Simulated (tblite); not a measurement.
**C₄H₁₀PSi: geometry relaxation (part 1 of 3)**

The run: geometry relaxation of C₄H₁₀PSi, multiplicity 2. Method and program: GFN2-xTB geometry optimisation, gas phase (tblite 0.8.0).

It belongs to a series of runs on one base structure; here: H removed from Si.

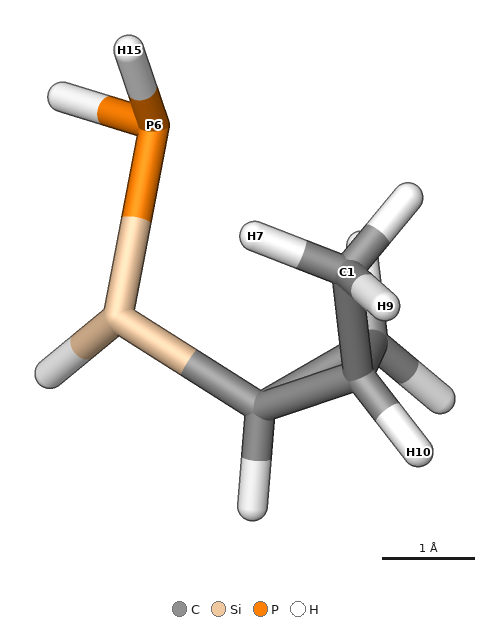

Fig. 1: The structure as given in the input (stick view, seen at a tilt; atoms are numbered from 1 in the order of the input).

### Input file
```
{"job": {"kind": "relax", "xc": "GFN2-xTB", "basis": "xTB"}, "charge": 0, "multiplicity": 2}
C     -1.340900    -1.306200     0.135600
C     -1.429900     0.133100    -0.276400
C     -0.373700     0.673800    -1.231100
C     -0.470800     1.175900     0.186800
Si     1.022800     0.786700     1.213900
P      2.412400    -0.609100     0.191000
H     -0.700100    -1.523800     0.985800
H     -1.014600    -1.890900    -0.736700
H     -2.388900    -1.647900     0.351700
H     -2.451100     0.502200    -0.509900
H      0.496100     0.031700    -1.473300
H     -0.734000     1.364200    -2.031600
H     -0.855700     2.216900     0.299800
H      1.768500     2.062000     1.366700
H      2.295500    -1.879400     0.870600
H      3.756900    -0.080400     0.448200
```

The first line tells a small driver script what to run in tblite; the rest is the geometry in Å.

Machine: 1 CPU thread, shared host.

Command:
```bash
OMP_NUM_THREADS=1 python <driver script> task.json out
```

### What the program printed
```
step      E/eV     max force
  0    -484.54441    1.586
  1    -484.72447    1.325
  2    -484.86121    0.892
  3    -484.95000    0.797
  4    -485.02020    0.592
  5    -485.05664    0.442
  6    -485.07261    0.307
  7    -485.08088    0.186
  8    -485.08699    0.218
  9    -485.09317    0.189
 10    -485.09805    0.174
 11    -485.10191    0.158
 12    -485.10559    0.177
 13    -485.10961    0.178
 14    -485.11311    0.140
 15    -485.11533    0.114
 16    -485.11672    0.083
 17    -485.11809    0.093
 18    -485.11996    0.122
 19    -485.12255    0.169
 20    -485.12579    0.179
 21    -485.12885    0.170
 22    -485.13086    0.128
 23    -485.13193    0.077
 24    -485.13256    0.078
 25    -485.13308    0.061
 26    -485.13366    0.066
 27    -485.13428    0.050
 28    -485.13484    0.054
 29    -485.13526    0.046
 30    -485.13555    0.041
 31    -485.13578    0.038
 32    -485.13599    0.038
 33    -485.13625    0.047
 34    -485.13657    0.051
 35    -485.13696    0.068
 36    -485.13742    0.078
 37    -485.13797    0.074
 38    -485.13862    0.083
 39    -485.13931    0.077
 40    -485.14002    0.075
 41    -485.14080    0.092
 42    -485.14189    0.099
 43    -485.14349    0.121
 44    -485.14543    0.131
 45    -485.14745    0.110
 46    -485.14948    0.117
 47    -485.15125    0.122
 48    -485.15105    0.228
 49    -485.15468    0.117
 50    -485.15655    0.082
 51    -485.16133    0.122
 52    -485.16314    0.132
 53    -485.16748    0.130
 54    -485.16969    0.136
 55    -485.17215    0.224
 56    -485.17516    0.166
 57    -485.17927    0.128
 58    -485.18293    0.116
 59    -485.18543    0.132
 60    -485.18811    0.102
 61    -485.18943    0.107
 62    -485.18990    0.120
 63    -485.19109    0.059
 64    -485.19214    0.073
 65    -485.19386    0.106
 66    -485.19590    0.123
 67    -485.19816    0.115
 68    -485.20029    0.108
 69    -485.20234    0.091
 70    -485.20429    0.118
 71    -485.20576    0.097
 72    -485.20633    0.140
 73    -485.20736    0.094
 74    -485.20816    0.059
 75    -485.20959    0.105
 76    -485.21148    0.161
 77    -485.21329    0.138
 78    -485.21469    0.091
 79    -485.21566    0.074
 80    -485.21645    0.080
 81    -485.21730    0.103
 82    -485.21829    0.086
 83    -485.21935    0.109
 84    -485.22035    0.116
 85    -485.22145    0.107
 86    -485.22273    0.108
 87    -485.22369    0.070
 88    -485.22452    0.046
 89    -485.22484    0.032
 90    -485.22499    0.030
 91    -485.22514    0.029
 92    -485.22534    0.038
 93    -485.22555    0.038
 94    -485.22574    0.038
 95    -485.22590    0.039
 96    -485.22605    0.027
 97    -485.22624    0.039
 98    -485.22647    0.038
 99    -485.22670    0.042
100    -485.22688    0.035
101    -485.22703    0.031
102    -485.22716    0.026
103    -485.22728    0.032
104    -485.22739    0.037
105    -485.22749    0.036
106    -485.22762    0.036
107    -485.22773    0.022
108    -485.22781    0.022
109    -485.22788    0.020
110    -485.22794    0.019
111    -485.22798    0.016
112    -485.22801    0.016
113    -485.22804    0.014
114    -485.22806    0.014
115    -485.22808    0.010
```

### Trajectory as extended XYZ (Å, eV, eV/Å), 30 of the 116 frames kept, from step=0 to step=115
```
16
Properties=species:S:1:pos:R:3:forces:R:3 step=0 energy=-484.54441
C    -1.3409   -1.3062    0.1356   -1.3690  -0.6710  -0.4360
C    -1.4299    0.1331   -0.2764   -0.0100   0.7110  -0.9060
C    -0.3737    0.6738   -1.2311   -0.5320   0.2610  -0.4110
C    -0.4708    1.1759    0.1868   -0.3480   1.0500  -0.3180
Si    1.0228    0.7867    1.2139    0.8120   0.0010   1.0240
P     2.4124   -0.6091    0.1910    0.5650  -0.2950  -0.8450
H    -0.7001   -1.5238    0.9858    0.0020   0.2090  -0.0430
H    -1.0146   -1.8909   -0.7367    0.0690  -0.0040   0.3880
H    -2.3889   -1.6479    0.3517    0.9840   0.0890   0.1110
H    -2.4511    0.5022   -0.5099    0.6570  -0.3840   0.2930
H     0.4961    0.0317   -1.4733   -0.8200   0.5140  -0.0300
H    -0.7340    1.3642   -2.0316    0.5520  -0.7780   0.6060
H    -0.8557    2.2169    0.2998    0.1870  -0.8730  -0.0050
H     1.7685    2.0620    1.3667   -0.0800  -0.0830  -0.0100
H     2.2955   -1.8794    0.8706    0.5460   1.1010   0.0920
H     3.7569   -0.0804    0.4482   -1.2130  -0.8470   0.4910
16
Properties=species:S:1:pos:R:3:forces:R:3 step=4 energy=-485.02020
C    -1.3737   -1.3051    0.1070    0.1430  -0.1110   0.0580
C    -1.4201    0.1421   -0.3173   -0.0620   0.0180   0.4010
C    -0.3998    0.6897   -1.2349    0.1480   0.1210  -0.0500
C    -0.4435    1.1906    0.1775    0.0050  -0.2690   0.2560
Si    1.0724    0.7702    1.2690   -0.0480  -0.1120  -0.5010
P     2.4219   -0.6271    0.0875   -0.5060   0.1320  -0.2780
H    -0.7202   -1.4888    0.9567    0.1220   0.1730   0.0720
H    -1.0069   -1.9094   -0.7150    0.0140  -0.1800  -0.1270
H    -2.3618   -1.6604    0.3771   -0.1160  -0.0010   0.0140
H    -2.4274    0.4842   -0.4908   -0.2200   0.1650   0.0230
H     0.4297    0.0673   -1.4850    0.3500  -0.3720  -0.2180
H    -0.7006    1.3327   -2.0293   -0.1590   0.3930  -0.3930
H    -0.8597    2.1847    0.3070    0.0400  -0.0600   0.1160
H     1.7707    2.0674    1.3715    0.0620   0.0250   0.1000
H     2.3663   -1.7558    0.8889    0.1670   0.1580   0.1630
H     3.6452   -0.1735    0.5209    0.0600  -0.0800   0.3630
16
Properties=species:S:1:pos:R:3:forces:R:3 step=8 energy=-485.08699
C    -1.3689   -1.3133    0.1062    0.0570   0.0740   0.0040
C    -1.4236    0.1447   -0.3071    0.0050  -0.0990  -0.1940
C    -0.3945    0.6983   -1.2456   -0.0970  -0.0720  -0.0230
C    -0.4449    1.1734    0.1856    0.0540  -0.0290  -0.1430
Si    1.0828    0.7631    1.2310    0.0090   0.0350  -0.0660
P     2.3993   -0.6230    0.0517    0.1500  -0.0810   0.0230
H    -0.7077   -1.4647    0.9600    0.0320   0.0390  -0.0380
H    -1.0067   -1.9286   -0.7186   -0.0300   0.0080   0.0690
H    -2.3622   -1.6625    0.3821    0.0470  -0.0030   0.0100
H    -2.4364    0.4973   -0.4786    0.0350   0.0340   0.0680
H     0.4338    0.0481   -1.5095   -0.1520   0.0660  -0.0640
H    -0.7034    1.3564   -2.0491    0.0350  -0.0060   0.1190
H    -0.8526    2.1677    0.3264    0.0090   0.0060   0.1010
H     1.7755    2.0639    1.3844    0.0090  -0.0570   0.0470
H     2.3900   -1.7128    0.9061   -0.1030  -0.0010   0.0370
H     3.6119   -0.1990    0.5660   -0.0590   0.0860   0.0510
16
Properties=species:S:1:pos:R:3:forces:R:3 step=12 energy=-485.10559
C    -1.3604   -1.3098    0.1064   -0.0490  -0.0400  -0.0300
C    -1.4271    0.1359   -0.3286   -0.0010   0.1080   0.1400
C    -0.4094    0.6921   -1.2634   -0.0070   0.0940  -0.0440
C    -0.4405    1.1630    0.1655    0.0140   0.0120   0.0500
Si    1.0901    0.7607    1.1948    0.0540  -0.1020   0.0680
P     2.4166   -0.6367    0.0430    0.0330  -0.0160   0.0210
H    -0.6908   -1.4441    0.9560    0.0120   0.0270  -0.0300
H    -1.0098   -1.9387   -0.7089    0.0590  -0.0360  -0.0220
H    -2.3501   -1.6619    0.3880    0.0160   0.0000   0.0770
H    -2.4362    0.5100   -0.4597   -0.0350  -0.0440  -0.0140
H     0.4111    0.0452   -1.5398   -0.0040  -0.0290  -0.0840
H    -0.7043    1.3744   -2.0417   -0.0910   0.0690  -0.1280
H    -0.8447    2.1535    0.3535   -0.0010  -0.0530  -0.0880
H     1.7812    2.0507    1.4019    0.0130  -0.0110   0.0080
H     2.3726   -1.7015    0.9244   -0.0680  -0.0460   0.0300
H     3.5941   -0.1838    0.5999    0.0550   0.0660   0.0480
16
Properties=species:S:1:pos:R:3:forces:R:3 step=16 energy=-485.11672
C    -1.3577   -1.3085    0.1020    0.0440   0.0160   0.0190
C    -1.4285    0.1420   -0.3268    0.0040  -0.0400  -0.0630
C    -0.4224    0.7027   -1.2801   -0.0060   0.0060   0.0170
C    -0.4293    1.1574    0.1573   -0.0010  -0.0030  -0.0210
Si    1.1022    0.7428    1.1871   -0.0390   0.0240  -0.0010
P     2.4386   -0.6499    0.0466   -0.0060   0.0300   0.0570
H    -0.6785   -1.4275    0.9456    0.0350  -0.0110   0.0130
H    -1.0024   -1.9479   -0.7052   -0.0210   0.0420  -0.0220
H    -2.3400   -1.6622    0.4070    0.0150   0.0040   0.0060
H    -2.4419    0.5094   -0.4490    0.0000  -0.0050   0.0240
H     0.3870    0.0454   -1.5752   -0.0460   0.0460  -0.0420
H    -0.7229    1.3940   -2.0552   -0.0620  -0.0350   0.0300
H    -0.8403    2.1408    0.3530    0.0330   0.0520  -0.0460
H     1.7867    2.0369    1.4140   -0.0080  -0.0560  -0.0010
H     2.3471   -1.7056    0.9404    0.0560   0.0010  -0.0100
H     3.5945   -0.1610    0.6295    0.0010  -0.0720   0.0420
16
Properties=species:S:1:pos:R:3:forces:R:3 step=20 energy=-485.12579
C    -1.3430   -1.3055    0.1035    0.0010   0.0300  -0.0100
C    -1.4298    0.1414   -0.3361   -0.0090   0.0370   0.1280
C    -0.4386    0.7157   -1.2961   -0.1030  -0.1280  -0.0700
C    -0.4246    1.1557    0.1428   -0.0040   0.0620  -0.0750
Si    1.0963    0.7303    1.1809   -0.1040  -0.0320   0.0250
P     2.4550   -0.6498    0.0697   -0.0150  -0.0430  -0.0770
H    -0.6503   -1.4153    0.9403    0.0060  -0.0170  -0.0720
H    -1.0017   -1.9420   -0.7122   -0.0060   0.0020   0.0300
H    -2.3203   -1.6600    0.4281    0.0580   0.0040  -0.0170
H    -2.4477    0.5052   -0.4301    0.0160  -0.0080  -0.0150
H     0.3529    0.0597   -1.6293    0.0790  -0.0080   0.0020
H    -0.7705    1.4033   -2.0604   -0.0320   0.0390   0.0260
H    -0.8210    2.1460    0.3313   -0.0150   0.0450   0.0200
H     1.7906    2.0049    1.4263    0.0390   0.0910   0.0280
H     2.3486   -1.7091    0.9528    0.0340  -0.0510   0.0150
H     3.5965   -0.1714    0.6795    0.0570  -0.0230   0.0630
16
Properties=species:S:1:pos:R:3:forces:R:3 step=24 energy=-485.13256
C    -1.3309   -1.2995    0.1045   -0.0010  -0.0030   0.0040
C    -1.4322    0.1459   -0.3294   -0.0060   0.0050  -0.0260
C    -0.4630    0.7116   -1.3160    0.0160   0.0330   0.0160
C    -0.4208    1.1646    0.1210    0.0150   0.0160  -0.0020
Si    1.0811    0.7207    1.1799    0.0570   0.0370  -0.0390
P     2.4689   -0.6549    0.0857    0.0120  -0.0180   0.0210
H    -0.6245   -1.4108    0.9274    0.0390  -0.0130  -0.0180
H    -1.0016   -1.9352   -0.7156    0.0060   0.0040  -0.0090
H    -2.2992   -1.6587    0.4430   -0.0120  -0.0210   0.0170
H    -2.4525    0.5009   -0.4176   -0.0240   0.0140   0.0060
H     0.3355    0.0713   -1.6688   -0.0150  -0.0030   0.0400
H    -0.8145    1.4122   -2.0602   -0.0110  -0.0210  -0.0170
H    -0.8087    2.1585    0.3134   -0.0240   0.0080  -0.0080
H     1.7955    1.9892    1.4389   -0.0290   0.0120   0.0180
H     2.3550   -1.7221    0.9613    0.0050  -0.0300  -0.0140
H     3.6043   -0.1851    0.7237   -0.0300  -0.0220   0.0090
16
Properties=species:S:1:pos:R:3:forces:R:3 step=28 energy=-485.13484
C    -1.3266   -1.2977    0.1047    0.0200   0.0090  -0.0130
C    -1.4345    0.1499   -0.3289    0.0140  -0.0180   0.0130
C    -0.4707    0.7160   -1.3215   -0.0150  -0.0030   0.0110
C    -0.4182    1.1721    0.1125   -0.0390  -0.0220   0.0310
Si    1.0878    0.7254    1.1673   -0.0330  -0.0080  -0.0090
P     2.4763   -0.6635    0.0921   -0.0080  -0.0080  -0.0260
H    -0.6051   -1.4112    0.9155   -0.0130   0.0150  -0.0120
H    -1.0008   -1.9320   -0.7187   -0.0270   0.0180  -0.0200
H    -2.2910   -1.6631    0.4529    0.0470   0.0150   0.0080
H    -2.4579    0.5034   -0.4108    0.0450  -0.0060   0.0150
H     0.3267    0.0736   -1.6727   -0.0160   0.0070   0.0080
H    -0.8323    1.4112   -2.0659    0.0180  -0.0200  -0.0250
H    -0.8107    2.1643    0.3068    0.0030  -0.0020  -0.0040
H     1.7912    1.9915    1.4500    0.0050   0.0380   0.0020
H     2.3580   -1.7351    0.9621   -0.0280  -0.0140   0.0020
H     3.6002   -0.1957    0.7457    0.0260  -0.0010   0.0180
16
Properties=species:S:1:pos:R:3:forces:R:3 step=32 energy=-485.13599
C    -1.3212   -1.2962    0.1027    0.0070  -0.0070   0.0010
C    -1.4340    0.1500   -0.3266   -0.0060   0.0070  -0.0070
C    -0.4761    0.7178   -1.3225    0.0110  -0.0080  -0.0010
C    -0.4216    1.1740    0.1124    0.0270   0.0120  -0.0170
Si    1.0880    0.7278    1.1615    0.0140   0.0060   0.0190
P     2.4801   -0.6684    0.0940    0.0000   0.0190   0.0150
H    -0.5954   -1.4094    0.9082    0.0300   0.0020  -0.0030
H    -1.0047   -1.9276   -0.7256   -0.0070  -0.0010  -0.0230
H    -2.2802   -1.6629    0.4601   -0.0050   0.0010   0.0150
H    -2.4555    0.5035   -0.4049   -0.0290  -0.0020   0.0090
H     0.3206    0.0753   -1.6727    0.0130  -0.0100   0.0000
H    -0.8386    1.4067   -2.0725    0.0080  -0.0050   0.0080
H    -0.8123    2.1673    0.3029   -0.0100  -0.0010   0.0170
H     1.7882    1.9972    1.4546   -0.0150  -0.0140  -0.0210
H     2.3536   -1.7438    0.9613   -0.0300   0.0210  -0.0100
H     3.6014   -0.2025    0.7581   -0.0080  -0.0180  -0.0020
16
Properties=species:S:1:pos:R:3:forces:R:3 step=36 energy=-485.13742
C    -1.3115   -1.2959    0.0994   -0.0180   0.0240   0.0100
C    -1.4343    0.1522   -0.3232    0.0090  -0.0100  -0.0210
C    -0.4793    0.7165   -1.3241    0.0160   0.0140   0.0060
C    -0.4200    1.1786    0.1090   -0.0090  -0.0230   0.0090
Si    1.0898    0.7322    1.1600   -0.0300  -0.0050  -0.0070
P     2.4827   -0.6670    0.0976   -0.0310   0.0210  -0.0090
H    -0.5720   -1.4058    0.8945    0.0190  -0.0330  -0.0680
H    -1.0146   -1.9216   -0.7426   -0.0010   0.0120   0.0630
H    -2.2640   -1.6615    0.4755    0.0010  -0.0160   0.0090
H    -2.4591    0.5023   -0.3928    0.0240  -0.0100  -0.0090
H     0.3184    0.0723   -1.6713   -0.0080  -0.0040   0.0110
H    -0.8408    1.3989   -2.0800   -0.0030   0.0180   0.0170
H    -0.8177    2.1688    0.3052    0.0210  -0.0110  -0.0130
H     1.7797    2.0041    1.4522    0.0210   0.0180  -0.0090
H     2.3338   -1.7455    0.9564   -0.0260   0.0060  -0.0050
H     3.6012   -0.2194    0.7753    0.0160  -0.0010   0.0170
16
Properties=species:S:1:pos:R:3:forces:R:3 step=40 energy=-485.14002
C    -1.3004   -1.2915    0.0965    0.0090  -0.0490  -0.0040
C    -1.4330    0.1542   -0.3218   -0.0080  -0.0080   0.0320
C    -0.4797    0.7168   -1.3247   -0.0220  -0.0100   0.0020
C    -0.4199    1.1818    0.1064   -0.0330  -0.0020   0.0270
Si    1.0857    0.7413    1.1619    0.0220   0.0420   0.0200
P     2.4798   -0.6564    0.1045    0.0260  -0.0090   0.0110
H    -0.5241   -1.4106    0.8523    0.0120  -0.0080   0.0130
H    -1.0330   -1.9105   -0.7571   -0.0210  -0.0660  -0.0280
H    -2.2365   -1.6629    0.5063    0.0110   0.0100   0.0270
H    -2.4601    0.4968   -0.3776    0.0070   0.0200  -0.0570
H     0.3151    0.0656   -1.6649    0.0040   0.0120  -0.0130
H    -0.8435    1.3911   -2.0861    0.0110   0.0410   0.0170
H    -0.8211    2.1692    0.3048    0.0150   0.0220  -0.0260
H     1.7706    2.0195    1.4416    0.0260   0.0040  -0.0010
H     2.2890   -1.7445    0.9432   -0.0080   0.0010  -0.0200
H     3.6034   -0.2509    0.8058   -0.0500   0.0000  -0.0010
16
Properties=species:S:1:pos:R:3:forces:R:3 step=44 energy=-485.14543
C    -1.2762   -1.3004    0.0892    0.0310   0.0170  -0.0180
C    -1.4321    0.1499   -0.3118    0.0080  -0.0310  -0.0830
C    -0.4844    0.7148   -1.3197    0.0620   0.0170   0.0510
C    -0.4294    1.1836    0.1145    0.1130   0.0330  -0.0570
Si    1.0860    0.7752    1.1703    0.0400  -0.0270  -0.0340
P     2.4739   -0.6362    0.1139   -0.0690   0.0150   0.0110
H    -0.4293   -1.4264    0.7660   -0.0740   0.0090   0.0180
H    -1.0824   -1.9184   -0.7874   -0.1010  -0.0190   0.0070
H    -2.1768   -1.6641    0.5792    0.0600  -0.0030   0.0260
H    -2.4574    0.4927   -0.3751   -0.0650  -0.0590  -0.0130
H     0.3106    0.0582   -1.6523    0.0010   0.0550  -0.0220
H    -0.8374    1.3936   -2.0855    0.0010  -0.0380   0.0880
H    -0.8228    2.1769    0.2952   -0.0620   0.0110   0.0090
H     1.7686    2.0592    1.4188    0.0380   0.0210  -0.0010
H     2.1962   -1.7371    0.9079    0.0140  -0.0370  -0.0210
H     3.5852   -0.3126    0.8678    0.0030   0.0360   0.0400
16
Properties=species:S:1:pos:R:3:forces:R:3 step=48 energy=-485.15105
C    -1.2465   -1.3084    0.0766   -0.0440  -0.1120   0.1020
C    -1.4272    0.1425   -0.3154    0.0660   0.0410   0.0910
C    -0.4787    0.7179   -1.3109    0.0050   0.0060  -0.0970
C    -0.4241    1.1920    0.1134   -0.1490  -0.0300   0.0760
Si    1.0938    0.8124    1.1760   -0.0390   0.0700   0.0330
P     2.4612   -0.6123    0.1334    0.1430  -0.1110   0.1040
H    -0.3356   -1.4433    0.6705   -0.1590   0.0280  -0.1610
H    -1.1679   -1.9404   -0.8152   -0.0590   0.1130   0.1790
H    -2.0898   -1.6639    0.6749    0.1250   0.0890  -0.0920
H    -2.4631    0.4676   -0.3818    0.1120  -0.0790   0.0170
H     0.3080    0.0662   -1.6589    0.1310  -0.0140  -0.0290
H    -0.8401    1.4013   -2.0610   -0.0420   0.0600  -0.1090
H    -0.8329    2.1848    0.2798   -0.0230  -0.0770   0.0310
H     1.7845    2.1018    1.3934    0.0050  -0.0340  -0.0160
H     2.0935   -1.7400    0.8617    0.0750   0.0640  -0.0640
H     3.5571   -0.3694    0.9546   -0.1440  -0.0130  -0.0650
16
Properties=species:S:1:pos:R:3:forces:R:3 step=52 energy=-485.16314
C    -1.2394   -1.3127    0.0758    0.0440  -0.0710   0.0440
C    -1.4119    0.1368   -0.3129   -0.0200  -0.1010  -0.0520
C    -0.4621    0.7206   -1.3085   -0.0440  -0.0060   0.0400
C    -0.4349    1.1924    0.1254    0.0780   0.0000  -0.0570
Si    1.0946    0.8460    1.1836    0.0190  -0.0780  -0.0140
P     2.4541   -0.6019    0.1403    0.0140   0.0230   0.0540
H    -0.2940   -1.4573    0.5989   -0.0280  -0.0370  -0.0740
H    -1.2403   -1.9443   -0.8148   -0.0200   0.0280   0.0730
H    -2.0403   -1.6542    0.7305    0.0140   0.1000  -0.0060
H    -2.4508    0.4345   -0.3904   -0.0250   0.0680  -0.0210
H     0.3393    0.0745   -1.6510   -0.0230   0.1270   0.0290
H    -0.8342    1.4067   -2.0566    0.0400  -0.0600  -0.0340
H    -0.8561    2.1780    0.2829   -0.0580   0.0170   0.0540
H     1.7985    2.1340    1.3690   -0.0130  -0.0440  -0.0320
H     2.0469   -1.7398    0.8225    0.0420   0.0250  -0.0080
H     3.5231   -0.4046    0.9962   -0.0220   0.0080   0.0010
```

The GFN2-xTB geometry optimisation behind this (16 atoms in its input) needed 0.66 s on one thread of Arm Neoverse V2, with a peak memory of 0.18 GiB. The machine was shared with other jobs, which can slow a run.
